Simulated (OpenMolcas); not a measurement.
**C5H12O2 (2,2-dimethoxypropane): a chain of runs**

We compute a single-point energy (HF/ANO-S-VDZP), then the energy (CASSCF(4,4)/ANO-S-VDZP), then a single-point energy (CASPT2(4,4)/ANO-S-VDZP) of C5H12O2 (2,2-dimethoxypropane). 

The results are computed with OpenMolcas 26.06.

## 1. Starting point

C5H12O2 has 19 atoms, charge 0, and is taken as a singlet. As SMILES, `COC(C)(C)OC`. The coordinates come from a GFN2-xTB relaxation. This is one conformer, not always the lowest.

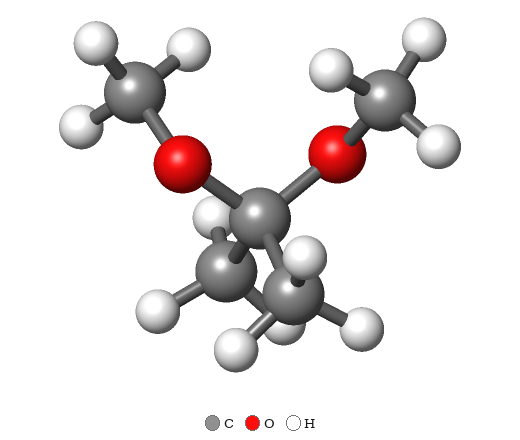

The structure, seen from a chosen angle (carbon grey, oxygen red, hydrogen white).

## 2. The energy at HF/ANO-S-VDZP (RICD fitting) (run 1)

Contents of struct.xyz:

```xyz
19

C      1.303730    -1.625540    -0.434120
O      0.914180    -0.642940     0.502040
C      0.108030     0.406620     0.001690
C      0.754650     1.144450    -1.175920
C     -0.086640     1.360330     1.185620
O     -1.113290    -0.097380    -0.504390
C     -1.941050    -0.764530     0.425110
H      1.627810    -2.486140     0.149410
H      0.466760    -1.912710    -1.076440
H      2.135370    -1.277230    -1.055250
H      0.192920     2.050540    -1.379160
H      0.732990     0.519310    -2.063700
H      1.781450     1.399140    -0.929090
H     -0.849820     2.094360     0.942950
H      0.851530     1.864750     1.393670
H     -0.380450     0.801240     2.069200
H     -2.490730    -0.053800     1.050750
H     -2.649210    -1.345100    -0.164600
H     -1.358260    -1.435370     1.062220
```

Contents of step1.input:

```
&GATEWAY
  COORD=struct.xyz
  BASIS=ANO-S-VDZP
  GROUP=NoSym
  RICD

&SEWARD

&SCF
  PRORBITALS=0
```

The run is started by

```
$ export MOLCAS_MEM=1860
$ pymolcas step1.input > step1.log
```

The log of the run:

```text
--- Start Module: gateway ---
[...]
--- Stop Module: gateway /rc=_RC_ALL_IS_WELL_ ---
--- Start Module: seward ---
[...]
      Basis functions          158
--- Stop Module: seward /rc=_RC_ALL_IS_WELL_ ---
[...]
--- Start Module: scf ---
[...]
       Convergence after  11 Iterations
[...]
::    Total SCF energy                               -346.1108832391
[...]
      Total spin, S                                     0.0000000000
[...]
      Total electronic charge=   58.000000
      Total            charge=   -0.000000
[...]
      Dipole Moment (debye):
      Origin of the operator (angstrom)=   -0.0140   -0.0515   -0.0001
                   X= -2.2182E-02               Y= -9.4753E-02               Z= -9.7671E-04           Total=  9.7320E-02
      Quadrupole Moment (debye*angstrom):
[...]
--- Stop Module: scf /rc=_RC_ALL_IS_WELL_ ---
[...]
```

It took 18 s on 1 thread of Arm Neoverse V1, shared host; peak memory 0.1 GiB.

## 3. The energy at CASSCF(4,4)/ANO-S-VDZP (RICD fitting) (run 2)

struct.xyz is that of step 2.

Contents of step2.inp:

```
* C5H12O2 CASSCF
&GATEWAY
COORD = struct.xyz
BASIS = ANO-S-VDZP
GROUP = NoSym
RICD
&SEWARD
&RASSCF
FILEORB = $CurrDir/step1.ScfOrb
SPIN = 1
NACTEL = 4 0 0
INACTIVE = 27
RAS2 = 4
ORBLISTING = Nothing
```

The run is started by

```
$ export MOLCAS_MEM=1860
$ pymolcas step2.inp > step2.log
```

The log of the run:

```text
--- Start Module: gateway ---
[...]
--- Stop Module: gateway /rc=_RC_ALL_IS_WELL_ ---
--- Start Module: seward ---
[...]
      Basis functions          158
--- Stop Module: seward /rc=_RC_ALL_IS_WELL_ ---
[...]
--- Start Module: rasscf ---
[...]
      Number of active orbitals                  4
[...]
      Spin quantum number                      0.0
[...]
      Active orbitals                            4
[...]
      Number of CSFs                            20
[...]
      Number of root(s) required                 1
[...]
      Convergence after 19 iterations
[...]
      printout of CI-coefficients larger than  0.05 for root  1
      energy=    -346.142720
      conf/sym  1111     Coeff  Weight
             1  2200  -0.99115 0.98237
            10  udud   0.06278 0.00394
      Natural orbitals and occupation numbers for root  1
      sym 1:   1.982321   1.982264   0.017706   0.017709
      ************************************************************************************************************************
      *                                                    Final results                                                     *
[...]
::    RASSCF root number  1 Total energy:   -346.14272041
[...]
      Total electronic charge=   58.000000
      Total            charge=   -0.000000
[...]
      Dipole Moment (debye):
      Origin of the operator (angstrom)=   -0.0140   -0.0515   -0.0001
                   X= -2.7630E-02               Y= -1.1533E-01               Z= -1.0477E-03           Total=  1.1860E-01
      Quadrupole Moment (debye*angstrom):
[...]
--- Stop Module: rasscf /rc=_RC_ALL_IS_WELL_ ---
[...]
```

Run time: 36 s. Hardware: 1 thread of Arm Neoverse V1, shared host; peak memory 0.094 GiB.

## 4. The energy at CASPT2(4,4)/ANO-S-VDZP (RICD fitting, ipea shift 0.25 Eh, pt2 variant SS) (run 3)

struct.xyz is that of step 3.

Contents of step3.input:

```
&gateway
coord=struct.xyz
basis=ANO-S-VDZP
group=NoSym
ricd
&seward
&rasscf
fileorb=$CurrDir/step2.RasOrb
spin=1
nactel=4 0 0
inactive=27
ras2=4
orblisting=Nothing
&caspt2
imaginary=0.2
```

The run is started by

```
$ export MOLCAS_MEM=1860
$ pymolcas step3.input > step3.log
```

The log of the run:

```text
--- Start Module: gateway ---
[...]
--- Stop Module: gateway /rc=_RC_ALL_IS_WELL_ ---
[...]
      Basis functions          158
[...]
--- Start Module: rasscf ---
[...]
      Number of active orbitals                  4
[...]
      Spin quantum number                      0.0
[...]
      Active orbitals                            4
[...]
      Number of CSFs                            20
[...]
      Number of root(s) required                 1
[...]
      Convergence after  4 iterations
[...]
      printout of CI-coefficients larger than  0.05 for root  1
      energy=    -346.142720
      conf/sym  1111     Coeff  Weight
             1  2200  -0.99115 0.98237
            10  udud   0.06277 0.00394
      Natural orbitals and occupation numbers for root  1
      sym 1:   1.982321   1.982264   0.017706   0.017709
      ************************************************************************************************************************
      *                                                    Final results                                                     *
[...]
::    RASSCF root number  1 Total energy:   -346.14272041
[...]
      Total electronic charge=   58.000000
      Total            charge=   -0.000000
[...]
      Dipole Moment (debye):
      Origin of the operator (angstrom)=   -0.0140   -0.0515   -0.0001
                   X= -2.7634E-02               Y= -1.1534E-01               Z= -1.0485E-03           Total=  1.1861E-01
      Quadrupole Moment (debye*angstrom):
[...]
--- Stop Module: rasscf /rc=_RC_ALL_IS_WELL_ ---
[...]
--- Start Module: caspt2 ---
[...]
      E2 (Variational):          -1.0696647520
      Total energy:            -347.2123851604
[...]
      Reference weight:           0.75099
[...]
::    CASPT2 Root  1     Total energy:   -347.21238516
[...]
--- Stop Module: caspt2 /rc=_RC_ALL_IS_WELL_ ---
[...]
```

Wall time 27 s (1 thread of Arm Neoverse V1, shared host); peak memory 0.23 GiB.

## 5. Summary of results

| quantity | value |
| --- | --- |
| run 1, HF/ANO-S-VDZP: total energy | -346.11088 Eh |
| run 1, HF/ANO-S-VDZP: dipole moment | 0.10 D |
| run 1, HF/ANO-S-VDZP: HOMO energy | -11.67 eV |
| run 1, HF/ANO-S-VDZP: LUMO energy | 3.20 eV |
| run 1, HF/ANO-S-VDZP: HOMO–LUMO gap | 14.87 eV |
| run 2, CASSCF(4,4)/ANO-S-VDZP: total energy | -346.14272 Eh |
| run 2, CASSCF(4,4)/ANO-S-VDZP: dipole moment (CASSCF density) | 0.12 D |
| run 3, CASPT2(4,4)/ANO-S-VDZP: total energy | -347.21239 Eh |
| run 3, CASPT2(4,4)/ANO-S-VDZP: dipole moment (CASSCF density) | 0.12 D |

In words: Mulliken charges (run 3, CASPT2(4,4)/ANO-S-VDZP) of the CASSCF density run from -0.45 on O2 to +0.43 on C3; they depend strongly on the basis.
